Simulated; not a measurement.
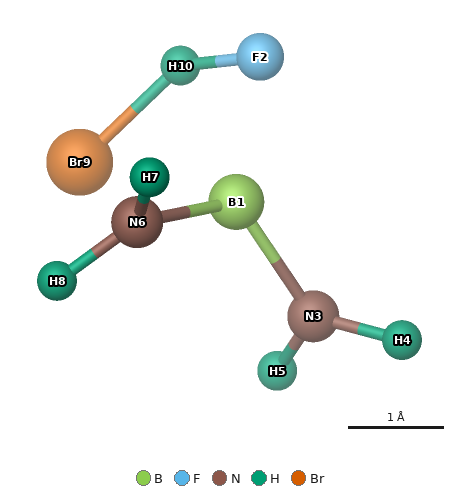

**Figure 1.** The structure as given in the input (ball-and-stick view, seen at a tilt; atoms are numbered from 1 in the order of the input). Bond lengths as drawn: Br–H 1.51 Å, B–N 1.55 Å, F–H 1.07 Å and H–N 1.06 Å.

# Run report: BN2H5BrF, geometry relaxation

- system: BN2H5BrF
- method: RKS PBE-D4/def2-SVP

The input holds or restrains some coordinates. It belongs to a series of runs on one base structure; here: pulled along the bonds that form and break, towards end B. Figures and captions count atoms from 1; the log counts them from 0 in places.

### What the program printed
```
The last accepted step is kept in [file] (removed where the run ends without a failure and the disk answers)
Engine: dft, aarch64-unknown-linux-gnu
Functional definition: PBE
  parameter kappa = 0.804
  parameter beta = 0.06672455060314922
  exchange = pbe_x(kappa = kappa, mu = beta*pi^2/3)
  correlation = pbe_c(beta = beta)
1281 factors; their error is unknown
mean field evaluation 1: about -76457.0036 eV, gradient 8.0e1 eV
mean field evaluation 2: about -76392.6016 eV, gradient 1.6e2 eV
mean field evaluation 4: about -76469.2601 eV, gradient 1.7e1 eV
mean field evaluation 8: about -76469.8288 eV, gradient 1.8e-1 eV
mean field evaluation 16: about -76469.7328 eV, gradient 1.4e-3 eV
mean field -76469.73279673 eV, -2810.2108472334 hartree, gradient 3.4e-5 eV, S^2 0.000000; 0 other end points of the search recorded, 0 dependent functions left out
the calculation of the forces begins
reference -76469.73283248 eV, -2810.2108485472 hartree; 34, 34 occupied and 79, 79 virtual orbitals, 1281 factors
relax step   1: F+E_penalty+E_count = -76469.93724818 eV  Δ(F+E_penalty+E_count) = +0.000e0 eV  max|allowed force component| = 5.411e0 eV/Å  E_restraint = 35.72138468 eV  max|allowed force component, restraints' pulls added| = 3.213e1 eV/Å  Δτ_max = 0.0000 Å  (29 SCF iters, accepted)
  distance B 0 - Br 8 = 2.3401 Å
  distance H 9 - F 1 = 1.0663 Å
  distance B 0 - F 1 = 1.6700 Å
  distance H 9 - Br 8 = 1.5060 Å
these checks for a lower state are left out or cut short: starts, cluster_reference, orbital_swaps, neighbouring_geometries, increment
1281 factors; their error is unknown
mean field -76470.91184777 eV, -2810.2541765598 hartree, gradient 8.6e-6 eV, S^2 0.000000; 0 other end points of the search recorded, 0 dependent functions left out
[... from here on the field's lines of each further geometry are left out, up to the last ...]
relax step   2: F+E_penalty+E_count = -76471.11296545 eV  Δ(F+E_penalty+E_count) = -1.176e0 eV  max|allowed force component| = 2.981e0 eV/Å  E_restraint = 18.49524022 eV  max|allowed force component, restraints' pulls added| = 2.094e1 eV/Å  Δτ_max = 0.1927 Å  (34 SCF iters, accepted)
relax step   3: F+E_penalty+E_count = -76471.65791511 eV  Δ(F+E_penalty+E_count) = -5.449e-1 eV  max|allowed force component| = 3.360e0 eV/Å  E_restraint = 6.48837169 eV  max|allowed force component, restraints' pulls added| = 1.316e1 eV/Å  Δτ_max = 0.1948 Å  (36 SCF iters, accepted)
relax step   4: F+E_penalty+E_count = -76472.08609907 eV  Δ(F+E_penalty+E_count) = -4.282e-1 eV  max|allowed force component| = 1.652e0 eV/Å  E_restraint = 0.77122876 eV  max|allowed force component, restraints' pulls added| = 5.071e0 eV/Å  Δτ_max = 0.1949 Å  (35 SCF iters, accepted)
relax step   5: F+E_penalty+E_count = -76472.52880825 eV  Δ(F+E_penalty+E_count) = -4.427e-1 eV  max|allowed force component| = 1.250e0 eV/Å  E_restraint = 0.02912432 eV  max|allowed force component, restraints' pulls added| = 1.919e0 eV/Å  Δτ_max = 0.1946 Å  (33 SCF iters, accepted)
relax step   6: F+E_penalty+E_count = -76472.86803966 eV  Δ(F+E_penalty+E_count) = -3.392e-1 eV  max|allowed force component| = 9.562e-1 eV/Å  E_restraint = 0.00634075 eV  max|allowed force component, restraints' pulls added| = 9.562e-1 eV/Å  Δτ_max = 0.1948 Å  (28 SCF iters, accepted)
relax step   7: F+E_penalty+E_count = -76473.07015790 eV  Δ(F+E_penalty+E_count) = -2.021e-1 eV  max|allowed force component| = 8.282e-1 eV/Å  E_restraint = 0.00770428 eV  max|allowed force component, restraints' pulls added| = 8.282e-1 eV/Å  Δτ_max = 0.1999 Å  (34 SCF iters, accepted)
relax step   8: F+E_penalty+E_count = -76473.21375591 eV  Δ(F+E_penalty+E_count) = -1.436e-1 eV  max|allowed force component| = 4.618e-1 eV/Å  E_restraint = 0.00705451 eV  max|allowed force component, restraints' pulls added| = 4.193e-1 eV/Å  Δτ_max = 0.2000 Å  (28 SCF iters, accepted)
relax step   9: F+E_penalty+E_count = -76473.28181644 eV  Δ(F+E_penalty+E_count) = -6.806e-2 eV  max|allowed force component| = 6.111e-1 eV/Å  E_restraint = 0.00826367 eV  max|allowed force component, restraints' pulls added| = 3.096e-1 eV/Å  Δτ_max = 0.2000 Å  (28 SCF iters, accepted)
relax step  10: F+E_penalty+E_count = -76473.29128396 eV  Δ(F+E_penalty+E_count) = -9.468e-3 eV  max|allowed force component| = 5.087e-1 eV/Å  E_restraint = 0.01050374 eV  max|allowed force component, restraints' pulls added| = 2.292e-1 eV/Å  Δτ_max = 0.0595 Å  (29 SCF iters, accepted)
the calculation of the forces begins
reference -76473.09364412 eV, -2810.3343560970 hartree; 34, 34 occupied and 79, 79 virtual orbitals, 1281 factors
relax step  11: F+E_penalty+E_count = -76473.29320960 eV  Δ(F+E_penalty+E_count) = -1.926e-3 eV  max|allowed force component| = 5.322e-1 eV/Å  E_restraint = 0.00964438 eV  max|allowed force component, restraints' pulls added| = 1.182e-1 eV/Å  Δτ_max = 0.0229 Å  (29 SCF iters, accepted)
  distance B 0 - Br 8 = 2.0267 Å
  distance H 9 - F 1 = 0.9327 Å
  distance B 0 - F 1 = 2.5353 Å
  distance H 9 - Br 8 = 2.7416 Å
1281 factors; their error is unknown
mean field evaluation 96: about -76473.1869 eV, gradient 1.7e-1 eV
```

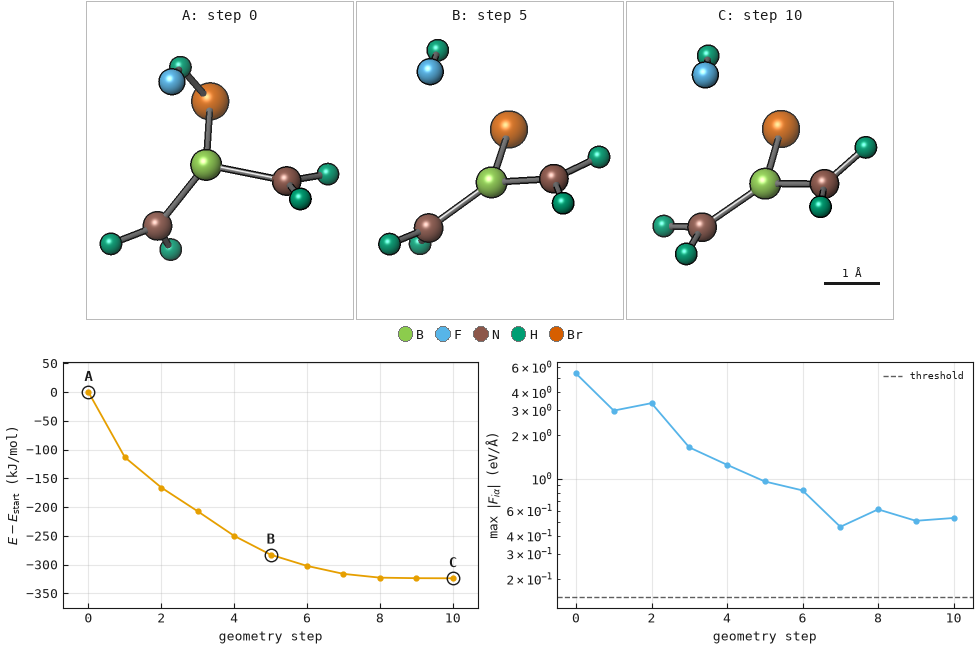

**Figure 2.** Frames of the restrained relaxation (ball-and-stick view, seen at a tilt) above the curves, on which the letters mark them (the first geometry is step 0 here and step 1 in the log).

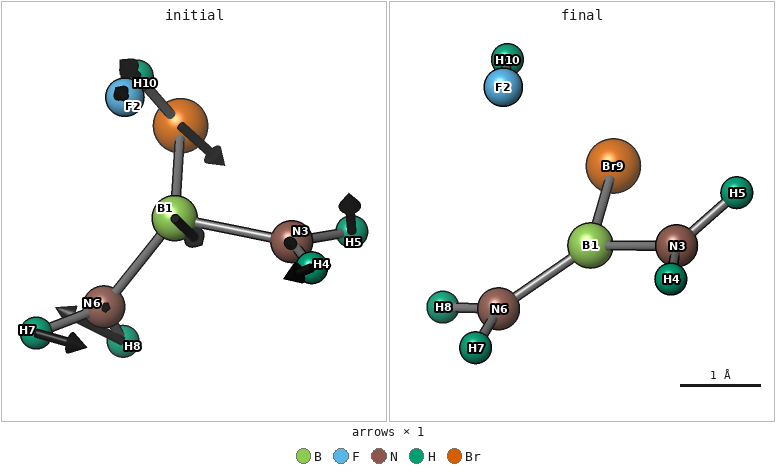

**Figure 3.** Before (left) and after (right) the restrained relaxation, at one scale (ball-and-stick view, seen at a tilt). The black arrows give the displacements, at true length. The atom that moves furthest after the best rigid fit is H8 (0.98 Å). Largest moves by element: H 0.98 Å, Br 0.86 Å, B 0.84 Å, F 0.25 Å, N 0.16 Å. Among the contacts that change: Br9–H10 1.506 → 2.742 Å, B1–Br9 2.340 → 2.027 Å, B1–N3 1.550 → 1.411 Å, F2–H10 1.066 → 0.933 Å. Bonds break: Br9–H10 (1.51 → 2.74 Å). Among the angles that change: N6–B1–Br9 92.8° → 115.6°, N3–B1–Br9 105.4° → 115.9°, N3–B1–N6 120.0° → 127.5°. After 10 geometry steps the energy has fallen by 323.8 kJ/mol. Largest force component: 5.4 eV/Å at the start, 0.53 eV/Å at the end. (Atoms are counted from 1 in the order of the input.)

```
mean field -76473.09361011 eV, -2810.3343548469 hartree, gradient 1.7e-5 eV, S^2 0.000000; 1 other end points of the search recorded, 0 dependent functions left out
the calculation of the forces begins
reference -76473.09364412 eV, -2810.3343560970 hartree; 34, 34 occupied and 79, 79 virtual orbitals, 1281 factors
Total energy: -76473.29324362 eV, -2810.3416912431 hartree
Atom 0 at    -0.035187     0.630572    -0.553929 Å, force    -0.021389     0.528360    -0.324817 eV/Å
Atom 1 at    -0.013073    -0.130363     1.864396 Å, force     0.037133    -0.392637     0.373900 eV/Å
Atom 2 at     1.241435     0.093417    -0.821419 Å, force    -0.012786    -0.066501    -0.022708 eV/Å
Atom 3 at     1.372594    -0.897371    -1.025799 Å, force    -0.001816     0.007972     0.011523 eV/Å
Atom 4 at     2.091222     0.558127    -0.512183 Å, force     0.005905     0.034909     0.007453 eV/Å
Atom 5 at    -1.287657     0.045776    -0.834236 Å, force     0.040464     0.014013    -0.010381 eV/Å
Atom 6 at    -1.399379    -0.946861    -1.033760 Å, force    -0.001493    -0.022213     0.000664 eV/Å
Atom 7 at    -2.160755     0.538813    -0.669035 Å, force    -0.017084     0.008721     0.012023 eV/Å
Atom 8 at    -0.079978     2.588873    -0.033657 Å, force    -0.000247    -0.532183     0.093280 eV/Å
Atom 9 at    -0.162423     0.776716     2.021923 Å, force    -0.028686     0.419560    -0.140938 eV/Å
Dipole moment:    -0.043760    -0.404003    -0.001177 e Å
```

### Trajectory as extended XYZ (Å, eV, eV/Å), 11 frames, from step=1 to step=11
```
10
Properties=species:S:1:pos:R:3:forces:R:3 step=1 energy=-76469.93725
B     0.0000    0.0000    0.0000   -0.0734   2.9134  -3.6594
F     0.0000    0.0000    1.6700    0.5020  -5.4115  -0.1810
N     1.3423    0.0000   -0.7750   -1.2995  -0.5368   1.5312
H     1.8089   -0.9179   -1.0268   -0.5949   1.5779   0.1253
H     1.7937    0.9179   -1.0532   -0.4212  -1.6094   0.7259
N    -1.3423    0.0000   -0.7750    0.8817  -1.9901   1.6625
H    -2.0112   -0.8164   -0.6764    0.6511   1.5036  -0.3274
H    -1.5914    0.8164   -1.4036    0.4583  -1.5511   0.9580
Br   -0.2927    2.2013    0.7379    0.0580   4.5134  -1.9437
H    -0.1405    1.0564    1.7044   -0.1620   0.5906   1.1086
10
Properties=species:S:1:pos:R:3:forces:R:3 step=2 energy=-76471.11296
B    -0.0086    0.0990   -0.1073    0.0326   2.3326  -2.9814
F     0.0052   -0.0572    1.7920    0.0825  -1.7876  -0.1895
N     1.3405    0.0009   -0.7710   -1.3335  -0.1845   1.2944
H     1.8025   -0.9076   -1.0251   -0.5718   1.2197   0.0809
H     1.7935    0.9054   -1.0481   -0.1769  -1.2119   0.6398
N    -1.3441   -0.0086   -0.7751    0.8300  -1.3776   1.0534
H    -2.0072   -0.8090   -0.6765    0.5176   0.9710  -0.2615
H    -1.5910    0.8022   -1.3973    0.1354  -1.2097   0.8628
Br   -0.2995    2.3029    0.5743    0.5963   0.6443  -0.2660
H    -0.1245    0.9297    1.8364   -0.1122   0.6038  -0.2329
10
Properties=species:S:1:pos:R:3:forces:R:3 step=3 energy=-76471.65792
B    -0.0190    0.2223   -0.2398    0.3161   1.5537  -1.8933
F     0.0077   -0.0944    1.9227    0.3413  -3.3600  -0.1125
N     1.3320    0.0040   -0.7629   -0.9614   0.1882   0.8148
H     1.7934   -0.8962   -1.0231   -0.6457   0.9571   0.0698
H     1.7937    0.8939   -1.0412    0.1022  -0.8921   0.5603
N    -1.3414   -0.0164   -0.7753    0.3268  -0.7342   0.2677
H    -2.0002   -0.8034   -0.6772    0.4531   0.4654  -0.2097
H    -1.5940    0.7903   -1.3881   -0.2902  -0.9090   0.7129
Br   -0.2956    2.3557    0.4045    0.7561  -0.2823  -0.1552
H    -0.1098    0.8019    1.9826   -0.3985   3.0132  -0.0548
10
Properties=species:S:1:pos:R:3:forces:R:3 step=4 energy=-76472.08610
B    -0.0268    0.3533   -0.3537    0.3195   0.4125  -0.9909
F     0.0147   -0.1761    2.0228    0.1448  -1.6522  -0.0857
N     1.3174    0.0176   -0.7492   -0.5564   0.4535   0.4345
H     1.7695   -0.8767   -1.0207   -0.7054   0.6821   0.0798
H     1.8046    0.8818   -1.0266    0.4163  -0.5298   0.4251
N    -1.3366   -0.0224   -0.7801    0.1808  -0.1389  -0.0773
H    -1.9847   -0.8036   -0.6794    0.3925   0.0295  -0.1362
H    -1.6156    0.7763   -1.3743   -0.7279  -0.5852   0.4279
Br   -0.2716    2.3838    0.2132    0.7409  -0.2949  -0.0150
H    -0.1041    0.7236    2.1502   -0.2050   1.6234  -0.0623
10
Properties=species:S:1:pos:R:3:forces:R:3 step=5 energy=-76472.52881
B    -0.0427    0.4471   -0.4623    0.2423  -0.3643  -0.4180
F    -0.0043   -0.2012    1.9903   -0.1726   0.7213   0.5294
N     1.2987    0.0503   -0.7348   -0.1694   0.7087   0.0491
H     1.6904   -0.8459   -1.0389   -0.4149   0.1808  -0.0470
H     1.8901    0.8756   -0.9191    0.1758  -0.6418   0.3955
N    -1.3372   -0.0567   -0.8083    0.2541   1.2497  -0.3889
H    -1.9162   -0.8812   -0.6887    0.3406  -0.1583  -0.0325
H    -1.7715    0.7508   -1.3025   -0.4774  -0.8625   0.5607
Br   -0.1195    2.4122    0.0951    0.0959  -0.0678  -0.0861
H    -0.1210    0.7066    2.2715    0.1256  -0.7657  -0.5622
10
Properties=species:S:1:pos:R:3:forces:R:3 step=6 energy=-76472.86804
B    -0.0411    0.4937   -0.4820    0.1419  -0.2959  -0.5753
F    -0.0464   -0.2105    1.9526   -0.0310  -0.3124   0.2677
N     1.2855    0.0614   -0.7315   -0.0705   0.8891   0.2214
H     1.6137   -0.8344   -1.0762   -0.1535  -0.1726  -0.1070
H     1.9756    0.8262   -0.7513   -0.0281  -0.6189   0.1989
N    -1.3229   -0.0472   -0.8077    0.1034   0.9562  -0.1097
H    -1.8124   -0.9350   -0.7070    0.4435  -0.0130  -0.0293
H    -1.8982    0.7319   -1.1557   -0.3664  -0.5248   0.3270
Br   -0.0863    2.4672    0.0253   -0.0291  -0.2269  -0.0056
H    -0.1008    0.7044    2.1358   -0.0102   0.3193  -0.1880
10
Properties=species:S:1:pos:R:3:forces:R:3 step=7 energy=-76473.07016
B    -0.0466    0.5616   -0.5282    0.1552  -0.2299  -0.2983
F     0.0412   -0.2416    1.8676   -0.1276   0.0051   0.4925
N     1.2690    0.0684   -0.6849    0.0850   0.6608  -0.1427
H     1.5455   -0.8591   -1.0001   -0.1306  -0.0223  -0.0106
H     2.0279    0.7615   -0.6413   -0.1695  -0.5037   0.1047
N    -1.3244   -0.0072   -0.7890   -0.2230   0.8282  -0.1099
H    -1.6960   -0.9613   -0.7575    0.4542   0.2448  -0.0726
H    -2.0206    0.7243   -0.9979   -0.0371  -0.6066   0.2578
Br   -0.0880    2.5369   -0.0435   -0.0540  -0.3841  -0.0424
H    -0.1411    0.6742    1.9771    0.0474   0.0077  -0.1784
10
Properties=species:S:1:pos:R:3:forces:R:3 step=8 energy=-76473.21376
B    -0.0378    0.5787   -0.5256    0.0295   0.1392  -0.3586
F     0.0108   -0.1766    1.8899   -0.0282  -0.2059   0.4503
N     1.2565    0.0587   -0.7187    0.1946   0.3727  -0.0878
H     1.4779   -0.8653   -1.0839   -0.0740  -0.0248   0.0438
H     2.0627    0.6738   -0.5782   -0.1295  -0.3018   0.0069
N    -1.3064    0.0066   -0.7778   -0.2148   0.4193  -0.0502
H    -1.5602   -0.9758   -0.9036    0.2461   0.2000  -0.0005
H    -2.0842    0.6692   -0.8491    0.0020  -0.3710   0.0940
Br   -0.0842    2.5535   -0.0530   -0.0202  -0.4618   0.0587
H    -0.1684    0.7348    2.0023   -0.0057   0.2341  -0.1565
10
Properties=species:S:1:pos:R:3:forces:R:3 step=9 energy=-76473.28182
B    -0.0359    0.6434   -0.5223   -0.0022   0.2431  -0.5345
F    -0.0006   -0.1429    1.8859    0.0681  -0.4843   0.3803
N     1.2342    0.0872   -0.7933    0.0270   0.1261   0.0163
H     1.3530   -0.8894   -1.0658    0.0025   0.0679   0.0634
H     2.0989    0.5555   -0.5268   -0.0689  -0.0561  -0.0074
N    -1.2828    0.0348   -0.7952    0.0260   0.2041   0.0356
H    -1.3869   -0.9582   -1.0018    0.0030   0.0549   0.0221
H    -2.1563    0.5535   -0.7341    0.0120  -0.0730   0.0286
Br   -0.0807    2.6091   -0.0365   -0.0036  -0.6111   0.1046
H    -0.1761    0.7647    1.9921   -0.0639   0.5284  -0.1089
10
Properties=species:S:1:pos:R:3:forces:R:3 step=10 energy=-76473.29128
B    -0.0302    0.6324   -0.5577   -0.0767   0.4885  -0.2481
F    -0.0353   -0.1258    1.8615    0.0381  -0.3187   0.4015
N     1.2462    0.0940   -0.8267    0.0295  -0.0561  -0.0214
H     1.3727   -0.8947   -1.0467    0.0016   0.0354   0.0210
H     2.1020    0.5540   -0.5204   -0.0809   0.0019  -0.0173
N    -1.2851    0.0402   -0.8170   -0.0819   0.1618  -0.0353
H    -1.3920   -0.9516   -1.0224   -0.0225  -0.0249   0.0013
H    -2.1645    0.5406   -0.6765    0.2021  -0.1147  -0.0116
Br   -0.0769    2.5866   -0.0275    0.0072  -0.5087   0.0706
H    -0.1701    0.7820    2.0357   -0.0164   0.3354  -0.1606
10
Properties=species:S:1:pos:R:3:forces:R:3 step=11 energy=-76473.29321
B    -0.0352    0.6306   -0.5539   -0.0214   0.5284  -0.3248
F    -0.0131   -0.1304    1.8644    0.0371  -0.3926   0.3739
N     1.2414    0.0934   -0.8214   -0.0128  -0.0665  -0.0227
H     1.3726   -0.8974   -1.0258   -0.0018   0.0080   0.0115
H     2.0912    0.5581   -0.5122    0.0059   0.0349   0.0075
N    -1.2877    0.0458   -0.8342    0.0405   0.0140  -0.0104
H    -1.3994   -0.9469   -1.0338   -0.0015  -0.0222   0.0007
H    -2.1608    0.5388   -0.6690   -0.0171   0.0087   0.0120
Br   -0.0800    2.5889   -0.0337   -0.0002  -0.5322   0.0933
H    -0.1624    0.7767    2.0219   -0.0287   0.4196  -0.1409
```

This output came from the following input.

### The input
```yaml
crystal:
  periodic: [false, false, false]
  atoms:
    - { symbol: B, position_ang: [0.0, 0.0, 0.0] }
    - { symbol: F, position_ang: [0.0, 0.0, 1.67] }
    - { symbol: "N", position_ang: [1.3423, 0.0, -0.775] }
    - { symbol: H, position_ang: [1.8089, -0.9179, -1.0268] }
    - { symbol: H, position_ang: [1.7937, 0.9179, -1.0532] }
    - { symbol: "N", position_ang: [-1.3423, 0.0, -0.775] }
    - { symbol: H, position_ang: [-2.0112, -0.8164, -0.6764] }
    - { symbol: H, position_ang: [-1.5914, 0.8164, -1.4036] }
    - { symbol: Br, position_ang: [-0.2927, 2.2013, 0.7379] }
    - { symbol: H, position_ang: [-0.1405, 1.0564, 1.7044] }
basis:
  gaussian: { orbitals: def2-SVP }
hamiltonian:
  xc: pbe
  dispersion: d4
relax:
  f_tol: 0.15
  max_steps: 25
  restrain:
    - { distance: [0, 8], at: 2.04, k: 30.0 }
    - { distance: [9, 1], at: 0.92, k: 30.0 }
    - { distance: [0, 1], at: 2.52, k: 30.0 }
    - { distance: [9, 8], at: 2.75, k: 30.0 }
```

Command:
```bash
dft run input.yaml --threads 4 --pin off --max-ram 5120MiB --backend cpu --events-out ev --progress --plain --runs-dir out
```

### Key numbers

| quantity | value |
| --- | --- |
| outcome | converged under the restraints of the input |
| total energy | −76473.2932 eV |
| mean-field energy | −76473.0936 eV |
| largest force (length of the vector) at the end, held atoms and coordinates included | 0.621 eV/Å |
| hardware | 4 threads of Arm Neoverse V1, 24 GiB of memory available, shared host |
| wall time | 16 s (CPU time 60 s) |
| peak memory | 0.17 GiB |
